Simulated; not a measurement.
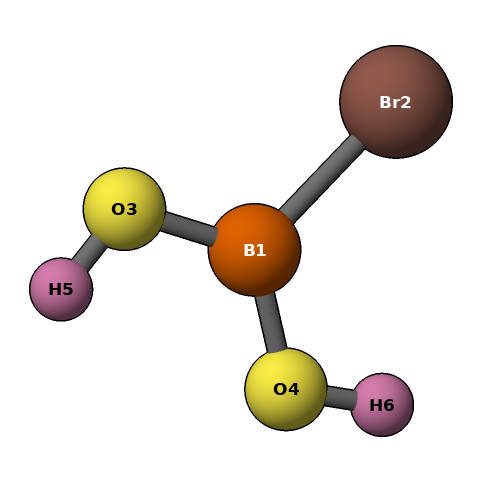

The questions are on Mulliken charges. The geometry was computed by an optimisation with PBE0-D4/def2-TZVP. Properties computed with RKS PBE0-D4/def2-TZVP.

Which atom carries the highest charge (most positive or least negative)?

Answer. H5, H6 (0.34 e).

And the lowest?

Answer. O4 (−0.41 e).

List the Mulliken charges.

```json
{"atom": "B1", "value (e)": "0.27"}
{"atom": "Br2", "value (e)": "−0.16"}
{"atom": "O3", "value (e)": "−0.38"}
{"atom": "O4", "value (e)": "−0.41"}
{"atom": "H5", "value (e)": "0.34"}
{"atom": "H6", "value (e)": "0.34"}
```

Mulliken values depend strongly on the basis set and can even reverse the polarity of a bond.

Timing: the PBE0-D4/def2-TZVP vibrational analysis behind this (6 atoms in its input) took 1.8 min of wall time on 4 threads of Intel Xeon at 2.5 GHz. The host was shared with other jobs. The program was a development build.
